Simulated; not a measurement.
## Geometry relaxation of C5H3 (part 1 of 3)

- system: C5H3 (slab, 32 atoms in the cell)
- method: DFT PBE, scalar-relativistic, plane waves, PAW, PAW set soft_1, no spin polarisation

The input holds or restrains some coordinates. It belongs to a series of runs on one base structure; here: end point A relaxed. Figures and captions count atoms from 1; the log counts them from 0 in places.

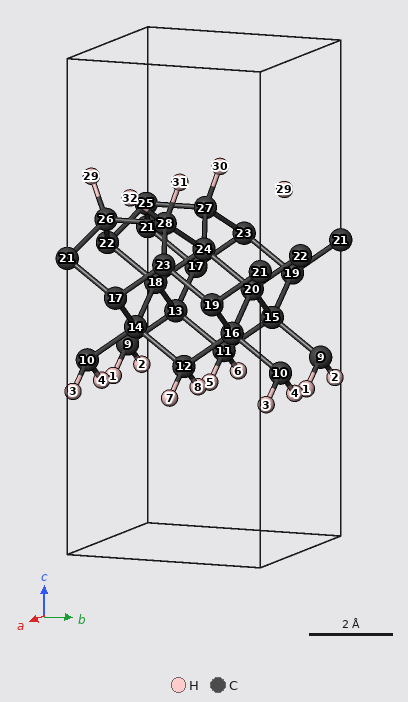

The input geometry (ball-and-stick view of the cell of the calculation, with the vacuum cut short, seen slightly off an axis; atoms are numbered from 1 in the order of the input). An atom can appear more than once, as a periodic image.

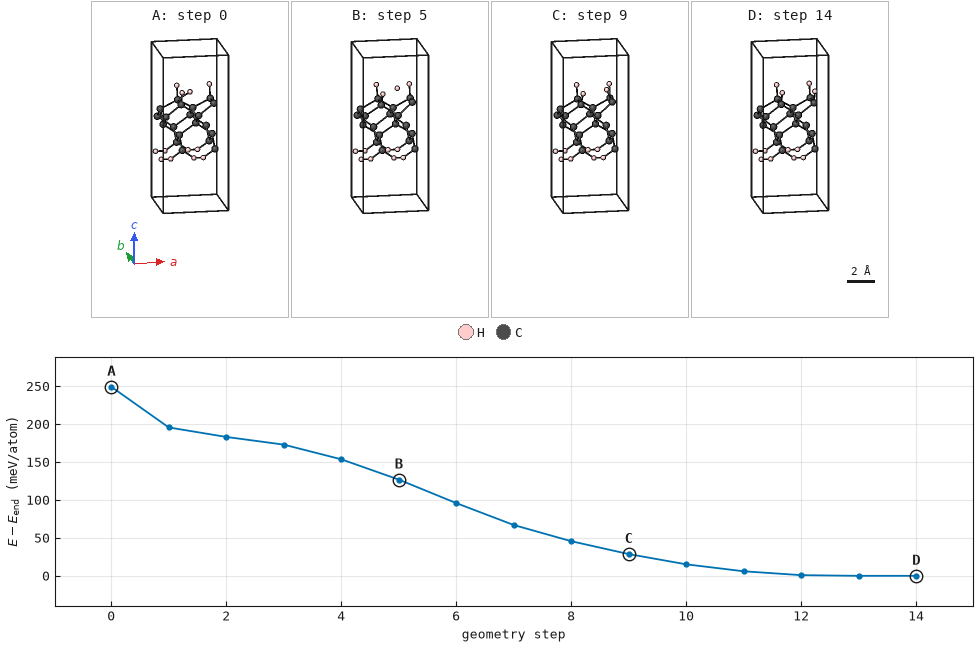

Frames of the restrained relaxation (ball-and-stick view of the cell of the calculation, with the vacuum cut short (origin shifted), seen slightly off an axis) above the curves, on which the letters mark them (the first geometry is step 0 here and step 1 in the log).

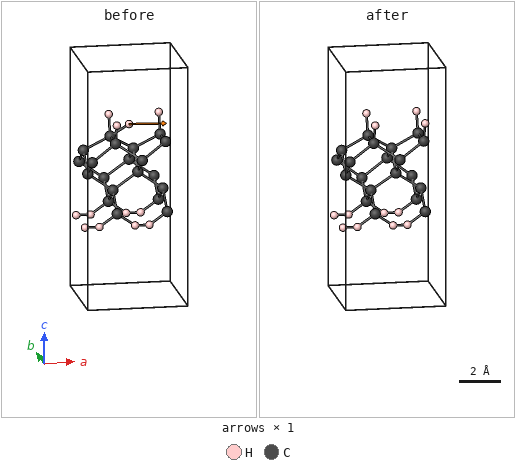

Before (left) and after (right) the restrained relaxation, at one scale (ball-and-stick view of the cell of the calculation, with the vacuum cut short (origin shifted), seen slightly off an axis). The orange arrows give the displacements, at true length. The largest move is that of H32, 2.23 Å. Largest moves by element: H 2.23 Å, C 0.09 Å. The lattice vectors keep their values. Among the contacts that change: C28–H32 1.250 → 3.408 Å, C25–H32 2.069 → 1.100 Å, C25–C27 1.546 → 1.633 Å, C15–C19 1.546 → 1.587 Å. New near contacts form: C25–H32 (2.07 → 1.10 Å). Near contacts open: C28–H32 (1.25 → 3.41 Å). Among the angles that change: C21–C17–C23 109.5° → 100.9°, C18–C24–C27 92.1° → 98.8°, C21–C19–C23 109.5° → 116.2°. The energy falls by 249 meV per atom in 14 geometry steps. Largest force component left free by the constraints: 4.4 eV/Å at the start, 0.012 eV/Å at the end. (Atoms are counted from 1 in the order of the input.)

The input that produced these results follows, with the program's output.

**Input**
```yaml
crystal:
  lattice:
    - [5.048742, 0.0, 0.0]
    - [0.0, 5.048742, 0.0]
    - [0.0, 0.0, 17.135561]
  atoms:
    - { symbol: H, position: [0.4277868, 0.0, 0.0583582] }
    - { symbol: H, position: [0.0722132, 0.0, 0.0583582] }
    - { symbol: H, position: [0.9277868, 0.0, 0.0583582] }
    - { symbol: H, position: [0.5722132, 0.0, 0.0583582] }
    - { symbol: H, position: [0.4277868, 0.5, 0.0583582] }
    - { symbol: H, position: [0.0722132, 0.5, 0.0583582] }
    - { symbol: H, position: [0.9277868, 0.5, 0.0583582] }
    - { symbol: H, position: [0.5722132, 0.5, 0.0583582] }
    - { symbol: C, position: [0.25, 0.0, 0.0953981] }
    - { symbol: C, position: [0.75, 0.0, 0.0953981] }
    - { symbol: C, position: [0.25, 0.5, 0.0953981] }
    - { symbol: C, position: [0.75, 0.5, 0.0953981] }
    - { symbol: C, position: [0.25, 0.25, 0.1474828] }
    - { symbol: C, position: [0.75, 0.25, 0.1474828] }
    - { symbol: C, position: [0.25, 0.75, 0.1474828] }
    - { symbol: C, position: [0.75, 0.75, 0.1474828] }
    - { symbol: C, position: [0.0, 0.25, 0.1995674] }
    - { symbol: C, position: [0.5, 0.25, 0.1995674] }
    - { symbol: C, position: [0.0, 0.75, 0.1995674] }
    - { symbol: C, position: [0.5, 0.75, 0.1995674] }
    - { symbol: C, position: [0.0, 0.0, 0.2516521] }
    - { symbol: C, position: [0.5, 0.0, 0.2516521] }
    - { symbol: C, position: [0.0, 0.5, 0.2516521] }
    - { symbol: C, position: [0.5, 0.5, 0.2516521] }
    - { symbol: C, position: [0.25, 0.0969069, 0.297901] }
    - { symbol: C, position: [0.75, 0.0969069, 0.297901] }
    - { symbol: C, position: [0.25, 0.4030931, 0.297901] }
    - { symbol: C, position: [0.75, 0.4030931, 0.297901] }
    - { symbol: H, position: [0.75, 0.0208818, 0.3580601] }
    - { symbol: H, position: [0.25, 0.4791182, 0.3580601] }
    - { symbol: H, position: [0.75, 0.4791182, 0.3580601] }
    - { symbol: H, position: [0.919303, 0.2922147, 0.3399691] }
basis:
  ecutwfc: 420.0
kpoints:
  mp_grid: { grid: [2, 2, 1] }
hamiltonian:
  xc: pbe
  pseudopotentials: { kind: paw, paw: { folder: soft_1 } }
scf:
  occupations: { method: gaussian, width: 0.05 }
  lower_state_search: "off"
relax:
  f_tol: 0.03
  max_steps: 60
  adjacent_minimum: "off"
  constraints: [{ sites: [0, 1, 2, 3, 4, 5, 6, 7, 8, 9, 10, 11, 12, 13, 14, 15] }]
```

Launch command:
```bash
dft run input.yaml --threads 1 --pin off --max-ram 3072MiB --backend cpu --events-out ev --progress --plain --runs-dir out
```

**Output**
```
Engine: dft, aarch64-unknown-linux-gnu
Pseudopotentials: kind: paw
Pseudopotential: H, paw, valence charge 1, recommended cutoff 420 eV (normal), [file]
Pseudopotential: C, paw, valence charge 4, recommended cutoff 420 eV (normal), [file]
Functional definition: PBE
  parameter kappa = 0.804
  parameter beta = 0.06672455060314922
  exchange = pbe_x(kappa = kappa, mu = beta*pi^2/3)
  correlation = pbe_c(beta = beta)
Crystal: 32 atoms, lattice volume = 436.782 Å³
Basis set: ecut = 420 eV, 8525 PW (Γ), exchange–correlation on 72×72×240 points (8 copies of the dense FFT grid, shifted against one another)
Bands: 78, of which v1, the nominal top of the filled ones, is band 46 counted from 1 (45 counted from 0)
Symmetry: 1 space group operations
Space group: P1 (ITA 1), of the structure as read, at distance tolerance 7.6e-5 Å
k-points: 4
Non-local potential: H, projectors of the file, l = 0: 2, l = 1: 1
Non-local potential: C, projectors of the file, l = 0: 2, l = 1: 2, l = 2: 1
PAW form: soft (Blöchl's): semilocal exchange-correlation on the pseudo side does not see the compensation charge
PAW one-centre angular grid: H, 110 points (default); XC on 64 Gauss nodes
PAW one-centre angular grid: C, 110 points (default); XC on 64 Gauss nodes
Initial density: superposition of atomic densities (neutral atoms: chi_scale 0, normalization atom)
Initial wavefunctions: pseudopotential atomic-orbital guess
Functional: x = pbe(κ = 0.804, μ = 0.2195149727645171), c = pbe(β = 0.06672455060314922)
SCF iter   1: F=—  HF=-5199.565897 eV  |F-HF|=—  |Δ(HF+E_count)|=         —  Δρ=9.25e-2  dr2=3.71e1  ethr=3.10e-3  ⟨swp⟩=7.8  Hψ=1661  notcnv=0  defer=77
preconditioner: auto → Resta (q_TF=auto, 2.104 Å⁻¹)  ε∞=2.0  [insulator: Δε(μ)=1.492 eV  Ē_g=17.064 eV  σ=0.050 eV  W_gap=1.00  n_scr=74 (ndim 8)  ℏωp=17.0 eV  f_vac=0.544  D(μ)=0.00/eV (n_scr^D=0)  ε∞_Penn≈2.0  vacuum switching on, ρ_ref=2.1e-2 e/Å³]
SCF iter   2: F=—  HF=-5188.677068 eV  |F-HF|=—  |Δ(HF+E_count)|=    1.09e1  Δρ=5.31e-2  dr2=1.30e1  ethr=3.10e-3  ⟨swp⟩=4.2  Hψ=712  notcnv=0  defer=96
SCF iter   3: F=—  HF=-5188.954630 eV  |F-HF|=—  |Δ(HF+E_count)|=   2.78e-1  Δρ=3.72e-2  dr2=8.87e0  ethr=3.10e-3  ⟨swp⟩=3.5  Hψ=544  notcnv=0  defer=95
SCF iter   4: F=—  HF=-5186.903362 eV  |F-HF|=—  |Δ(HF+E_count)|=    2.05e0  Δρ=1.70e-2  dr2=1.98e0  ethr=3.10e-3  ⟨swp⟩=2.2  Hψ=482  notcnv=0  defer=105
SCF iter   5: F=—  HF=-5186.456639 eV  |F-HF|=—  |Δ(HF+E_count)|=   4.47e-1  Δρ=5.15e-3  dr2=1.77e-1  ethr=2.15e-3  ⟨swp⟩=2.0  Hψ=358  notcnv=0  defer=105
SCF iter   6: F=—  HF=-5186.450523 eV  |F-HF|=—  |Δ(HF+E_count)|=   6.12e-3  Δρ=4.04e-3  dr2=1.21e-1  ethr=1.93e-4  ⟨swp⟩=4.0  Hψ=475  notcnv=0  defer=99
SCF iter   7: F=—  HF=-5186.437948 eV  |F-HF|=—  |Δ(HF+E_count)|=   1.26e-2  Δρ=6.69e-4  dr2=2.54e-3  ethr=1.32e-4  ⟨swp⟩=2.5  Hψ=353  notcnv=0  defer=98
SCF iter   8: F=—  HF=-5186.437964 eV  |F-HF|=—  |Δ(HF+E_count)|=   1.51e-5  Δρ=3.46e-4  dr2=7.38e-4  ethr=2.76e-6  ⟨swp⟩=2.0  Hψ=391  notcnv=0  defer=98
SCF iter   9: F=—  HF=-5186.437916 eV  |F-HF|=—  |Δ(HF+E_count)|=   4.79e-5  Δρ=9.12e-5  dr2=4.65e-5  ethr=8.02e-7  ⟨swp⟩=2.5  Hψ=344  notcnv=0  defer=98
SCF iter  10: F=-5186.437917 eV  HF=-5186.437916 eV  |F-HF|=1.47e-7  |Δ(HF+E_count)|=   7.52e-7  Δρ=1.81e-5  dr2=1.08e-6  ethr=2.45e-8  ⟨swp⟩=5.0  Hψ=948  notcnv=0
SCF 1 converged in 10 iterations: F = -5186.437917 eV  dr2 = 1.08e-6
  greatest PAW one-centre occupation: 0.668 electrons in one spin orbital (limit 2), on the C atom at site 9 (counted from 0), in its partial waves of l = 0
relax step   1: F+E_penalty+E_count = -5186.43791652 eV  Δ(F+E_penalty+E_count) = +0.000e0 eV  max|allowed force component| = 4.448e0 eV/Å  Δτ_max = 0.0000 Å  (10 SCF iters, dr2 threshold 2.25e-5 eV, accepted)
Initial density: handed on by an earlier stage of this run
Initial wavefunctions: those handed on with the density
iter 1 solved again at ethr=3.36e-4 eV; its pass at ethr=3.10e-3 eV (dr2=3.09e-1 eV) is discarded
SCF iter   1: F=—  HF=-5188.204742 eV  |F-HF|=—  |Δ(HF+E_count)|=         —  Δρ=1.16e-2  dr2=2.92e-1  ethr=3.36e-4  ⟨swp⟩=1.0  Hψ=1319  notcnv=0  defer=101
preconditioner: auto → Resta (q_TF=auto, 2.104 Å⁻¹)  ε∞=2.2  [insulator: Δε(μ)=0.802 eV  Ē_g=15.326 eV  σ=0.050 eV  W_gap=1.00  n_scr=74 (ndim 8)  ℏωp=17.0 eV  f_vac=0.574  D(μ)=0.00/eV (n_scr^D=0)  ε∞_Penn≈2.2  vacuum switching on, ρ_ref=1.7e-2 e/Å³]
SCF iter   2: F=—  HF=-5188.156273 eV  |F-HF|=—  |Δ(HF+E_count)|=   4.85e-2  Δρ=5.36e-3  dr2=4.94e-2  ethr=3.17e-4  ⟨swp⟩=2.0  Hψ=362  notcnv=0  defer=101
SCF iter   3: F=—  HF=-5188.155757 eV  |F-HF|=—  |Δ(HF+E_count)|=   5.16e-4  Δρ=1.45e-3  dr2=9.57e-3  ethr=5.37e-5  ⟨swp⟩=2.2  Hψ=432  notcnv=0  defer=101
SCF iter   4: F=—  HF=-5188.155203 eV  |F-HF|=—  |Δ(HF+E_count)|=   5.55e-4  Δρ=7.63e-4  dr2=3.46e-3  ethr=1.04e-5  ⟨swp⟩=2.0  Hψ=354  notcnv=0  defer=101
SCF iter   5: F=—  HF=-5188.154761 eV  |F-HF|=—  |Δ(HF+E_count)|=   4.42e-4  Δρ=1.71e-4  dr2=1.28e-4  ethr=3.77e-6  ⟨swp⟩=2.2  Hψ=333  notcnv=0  defer=102
SCF iter   6: F=-5188.154766 eV  HF=-5188.154770 eV  |F-HF|=3.69e-6  |Δ(HF+E_count)|=   8.90e-6  Δρ=6.55e-5  dr2=2.05e-5  ethr=1.09e-7  ⟨swp⟩=2.8  Hψ=1023  notcnv=0
SCF 2 converged in 6 iterations: F = -5188.154766 eV  dr2 = 2.05e-5
relax step   2: F+E_penalty+E_count = -5188.15476606 eV  Δ(F+E_penalty+E_count) = -1.717e0 eV  max|allowed force component| = 2.087e0 eV/Å  Δτ_max = 0.1457 Å  (6 SCF iters, dr2 threshold 1.00e-4 eV, accepted)
SCF iter   1: F=—  HF=-5188.670558 eV  |F-HF|=—  |Δ(HF+E_count)|=         —  Δρ=1.11e-2  dr2=5.50e-1  ethr=1.87e-3  ⟨swp⟩=4.0  Hψ=815  notcnv=0  defer=96
preconditioner: auto → Resta (q_TF=auto, 2.104 Å⁻¹)  ε∞=2.2  [insulator: Δε(μ)=0.925 eV  Ē_g=15.284 eV  σ=0.050 eV  W_gap=1.00  n_scr=74 (ndim 8)  ℏωp=17.0 eV  f_vac=0.575  D(μ)=0.00/eV (n_scr^D=0)  ε∞_Penn≈2.2  vacuum switching on, ρ_ref=1.7e-2 e/Å³]
SCF iter   2: F=—  HF=-5188.593906 eV  |F-HF|=—  |Δ(HF+E_count)|=   7.67e-2  Δρ=6.90e-3  dr2=2.48e-1  ethr=5.98e-4  ⟨swp⟩=2.2  Hψ=486  notcnv=0  defer=99
SCF iter   3: F=—  HF=-5188.556618 eV  |F-HF|=—  |Δ(HF+E_count)|=   3.73e-2  Δρ=2.96e-3  dr2=2.51e-2  ethr=2.69e-4  ⟨swp⟩=2.0  Hψ=338  notcnv=0  defer=99
SCF iter   4: F=—  HF=-5188.554474 eV  |F-HF|=—  |Δ(HF+E_count)|=   2.14e-3  Δρ=9.91e-4  dr2=2.12e-3  ethr=2.73e-5  ⟨swp⟩=2.0  Hψ=362  notcnv=0  defer=99
SCF iter   5: F=—  HF=-5188.554665 eV  |F-HF|=—  |Δ(HF+E_count)|=   1.90e-4  Δρ=2.30e-4  dr2=1.58e-4  ethr=2.30e-6  ⟨swp⟩=2.0  Hψ=371  notcnv=0  defer=99
SCF iter   6: F=-5188.554678 eV  HF=-5188.554699 eV  |F-HF|=2.14e-5  |Δ(HF+E_count)|=   3.47e-5  Δρ=7.25e-5  dr2=3.77e-5  ethr=1.09e-7  ⟨swp⟩=3.0  Hψ=1058  notcnv=0
SCF 3 converged in 6 iterations: F = -5188.554678 eV  dr2 = 3.77e-5
relax step   3: F+E_penalty+E_count = -5188.55467799 eV  Δ(F+E_penalty+E_count) = -3.999e-1 eV  max|allowed force component| = 7.573e-1 eV/Å  Δτ_max = 0.2000 Å  (6 SCF iters, dr2 threshold 1.00e-4 eV, accepted)
iter 1 solved again at ethr=4.75e-4 eV; its pass at ethr=3.10e-3 eV (dr2=4.37e-1 eV) is discarded
[...]
eigensolver tolerance schedule calibrated: the retry pair's looser diagonalisation under-reported the residual by θ = 0.09 (0.12/decade); ethr = c·dr2/N_el runs at the constant in force after the calibration composes with the one it found (an armed cap, an earlier calibration), c = 7.5e-2
preconditioner: auto → Resta (q_TF=auto, 2.104 Å⁻¹)  ε∞=2.2  [insulator: Δε(μ)=1.179 eV  Ē_g=15.259 eV  σ=0.050 eV  W_gap=1.00  n_scr=74 (ndim 8)  ℏωp=17.0 eV  f_vac=0.574  D(μ)=0.00/eV (n_scr^D=0)  ε∞_Penn≈2.2  vacuum switching on, ρ_ref=1.7e-2 e/Å³]
relax step   4: F+E_penalty+E_count = -5188.87930872 eV  Δ(F+E_penalty+E_count) = -3.246e-1 eV  max|allowed force component| = 1.612e0 eV/Å  Δτ_max = 0.1980 Å  (6 SCF iters, dr2 threshold 7.55e-5 eV, accepted)
preconditioner: auto → Resta (q_TF=auto, 2.104 Å⁻¹)  ε∞=2.2  [insulator: Δε(μ)=1.277 eV  Ē_g=15.275 eV  σ=0.050 eV  W_gap=1.00  n_scr=74 (ndim 8)  ℏωp=17.0 eV  f_vac=0.576  D(μ)=0.00/eV (n_scr^D=0)  ε∞_Penn≈2.2  vacuum switching on, ρ_ref=1.7e-2 e/Å³]
relax step   5: F+E_penalty+E_count = -5189.49811643 eV  Δ(F+E_penalty+E_count) = -6.188e-1 eV  max|allowed force component| = 2.710e0 eV/Å  Δτ_max = 0.1955 Å  (5 SCF iters, dr2 threshold 1.00e-4 eV, accepted)
preconditioner: auto → Resta (q_TF=auto, 2.104 Å⁻¹)  ε∞=2.2  [insulator: Δε(μ)=1.639 eV  Ē_g=15.278 eV  σ=0.050 eV  W_gap=1.00  n_scr=74 (ndim 8)  ℏωp=17.0 eV  f_vac=0.576  D(μ)=0.00/eV (n_scr^D=0)  ε∞_Penn≈2.2  vacuum switching on, ρ_ref=1.7e-2 e/Å³]
relax step   6: F+E_penalty+E_count = -5190.35436202 eV  Δ(F+E_penalty+E_count) = -8.562e-1 eV  max|allowed force component| = 3.530e0 eV/Å  Δτ_max = 0.1953 Å  (5 SCF iters, dr2 threshold 1.00e-4 eV, accepted)
preconditioner: auto → Resta (q_TF=auto, 2.104 Å⁻¹)  ε∞=2.2  [insulator: Δε(μ)=1.990 eV  Ē_g=15.303 eV  σ=0.050 eV  W_gap=1.00  n_scr=74 (ndim 8)  ℏωp=17.0 eV  f_vac=0.577  D(μ)=0.00/eV (n_scr^D=0)  ε∞_Penn≈2.2  vacuum switching on, ρ_ref=1.7e-2 e/Å³]
  greatest PAW one-centre occupation: 0.668 electrons in one spin orbital (limit 2), on the C atom at site 10 (counted from 0), in its partial waves of l = 0
relax step   7: F+E_penalty+E_count = -5191.34608236 eV  Δ(F+E_penalty+E_count) = -9.917e-1 eV  max|allowed force component| = 3.852e0 eV/Å  Δτ_max = 0.1975 Å  (5 SCF iters, dr2 threshold 1.00e-4 eV, accepted)
preconditioner: auto → Resta (q_TF=auto, 2.104 Å⁻¹)  ε∞=2.2  [insulator: Δε(μ)=1.953 eV  Ē_g=15.317 eV  σ=0.050 eV  W_gap=1.00  n_scr=74 (ndim 8)  ℏωp=17.0 eV  f_vac=0.578  D(μ)=0.00/eV (n_scr^D=0)  ε∞_Penn≈2.2  vacuum switching on, ρ_ref=1.7e-2 e/Å³]
relax step   8: F+E_penalty+E_count = -5192.27053009 eV  Δ(F+E_penalty+E_count) = -9.244e-1 eV  max|allowed force component| = 3.239e0 eV/Å  Δτ_max = 0.1950 Å  (5 SCF iters, dr2 threshold 1.00e-4 eV, accepted)
preconditioner: auto → Resta (q_TF=auto, 2.104 Å⁻¹)  ε∞=2.2  [insulator: Δε(μ)=1.909 eV  Ē_g=15.329 eV  σ=0.050 eV  W_gap=1.00  n_scr=74 (ndim 8)  ℏωp=17.0 eV  f_vac=0.578  D(μ)=0.00/eV (n_scr^D=0)  ε∞_Penn≈2.2  vacuum switching on, ρ_ref=1.7e-2 e/Å³]
relax step   9: F+E_penalty+E_count = -5192.95428811 eV  Δ(F+E_penalty+E_count) = -6.838e-1 eV  max|allowed force component| = 2.057e0 eV/Å  Δτ_max = 0.1950 Å  (5 SCF iters, dr2 threshold 1.00e-4 eV, accepted)
preconditioner: auto → Resta (q_TF=auto, 2.104 Å⁻¹)  ε∞=2.2  [insulator: Δε(μ)=1.870 eV  Ē_g=15.324 eV  σ=0.050 eV  W_gap=1.00  n_scr=74 (ndim 8)  ℏωp=17.0 eV  f_vac=0.579  D(μ)=0.00/eV (n_scr^D=0)  ε∞_Penn≈2.2  vacuum switching on, ρ_ref=1.7e-2 e/Å³]
relax step  10: F+E_penalty+E_count = -5193.49714346 eV  Δ(F+E_penalty+E_count) = -5.429e-1 eV  max|allowed force component| = 1.661e0 eV/Å  Δτ_max = 0.2000 Å  (5 SCF iters, dr2 threshold 1.00e-4 eV, accepted)
preconditioner: auto → Resta (q_TF=auto, 2.104 Å⁻¹)  ε∞=2.2  [insulator: Δε(μ)=1.850 eV  Ē_g=15.327 eV  σ=0.050 eV  W_gap=1.00  n_scr=74 (ndim 8)  ℏωp=17.0 eV  f_vac=0.578  D(μ)=0.00/eV (n_scr^D=0)  ε∞_Penn≈2.2  vacuum switching on, ρ_ref=1.7e-2 e/Å³]
relax step  11: F+E_penalty+E_count = -5193.92928840 eV  Δ(F+E_penalty+E_count) = -4.321e-1 eV  max|allowed force component| = 1.246e0 eV/Å  Δτ_max = 0.2000 Å  (5 SCF iters, dr2 threshold 1.00e-4 eV, accepted)
preconditioner: auto → Resta (q_TF=auto, 2.104 Å⁻¹)  ε∞=2.2  [insulator: Δε(μ)=1.832 eV  Ē_g=15.328 eV  σ=0.050 eV  W_gap=1.00  n_scr=74 (ndim 8)  ℏωp=17.0 eV  f_vac=0.578  D(μ)=0.00/eV (n_scr^D=0)  ε∞_Penn≈2.2  vacuum switching on, ρ_ref=1.7e-2 e/Å³]
relax step  12: F+E_penalty+E_count = -5194.22350642 eV  Δ(F+E_penalty+E_count) = -2.942e-1 eV  max|allowed force component| = 7.929e-1 eV/Å  Δτ_max = 0.2000 Å  (5 SCF iters, dr2 threshold 1.00e-4 eV, accepted)
preconditioner: auto → Resta (q_TF=auto, 2.104 Å⁻¹)  ε∞=2.2  [insulator: Δε(μ)=1.821 eV  Ē_g=15.325 eV  σ=0.050 eV  W_gap=1.00  n_scr=74 (ndim 8)  ℏωp=17.0 eV  f_vac=0.578  D(μ)=0.00/eV (n_scr^D=0)  ε∞_Penn≈2.2  vacuum switching on, ρ_ref=1.7e-2 e/Å³]
relax step  13: F+E_penalty+E_count = -5194.38609725 eV  Δ(F+E_penalty+E_count) = -1.626e-1 eV  max|allowed force component| = 3.187e-1 eV/Å  Δτ_max = 0.2000 Å  (5 SCF iters, dr2 threshold 1.00e-4 eV, accepted)
preconditioner: auto → Resta (q_TF=auto, 2.104 Å⁻¹)  ε∞=2.2  [insulator: Δε(μ)=1.818 eV  Ē_g=15.324 eV  σ=0.050 eV  W_gap=1.00  n_scr=74 (ndim 8)  ℏωp=17.0 eV  f_vac=0.578  D(μ)=0.00/eV (n_scr^D=0)  ε∞_Penn≈2.2  vacuum switching on, ρ_ref=1.7e-2 e/Å³]
  greatest PAW one-centre occupation: 0.668 electrons in one spin orbital (limit 2), on the C atom at site 8 (counted from 0), in its partial waves of l = 0
relax step  14: F+E_penalty+E_count = -5194.41502374 eV  Δ(F+E_penalty+E_count) = -2.893e-2 eV  max|allowed force component| = 1.141e-2 eV/Å  Δτ_max = 0.1215 Å  (5 SCF iters, dr2 threshold 1.64e-5 eV, accepted)
preconditioner: auto → Resta (q_TF=auto, 2.104 Å⁻¹)  ε∞=2.2  [insulator: Δε(μ)=1.823 eV  Ē_g=15.333 eV  σ=0.050 eV  W_gap=1.00  n_scr=74 (ndim 8)  ℏωp=17.0 eV  f_vac=0.578  D(μ)=0.00/eV (n_scr^D=0)  ε∞_Penn≈2.2  vacuum switching on, ρ_ref=1.7e-2 e/Å³]
```

Run time: a run of the PBE relaxation behind this (32 atoms in its input) took 81 s on one thread of Arm Neoverse V2, with a peak memory of 0.58 GiB. The host was shared, and the program was a development build.
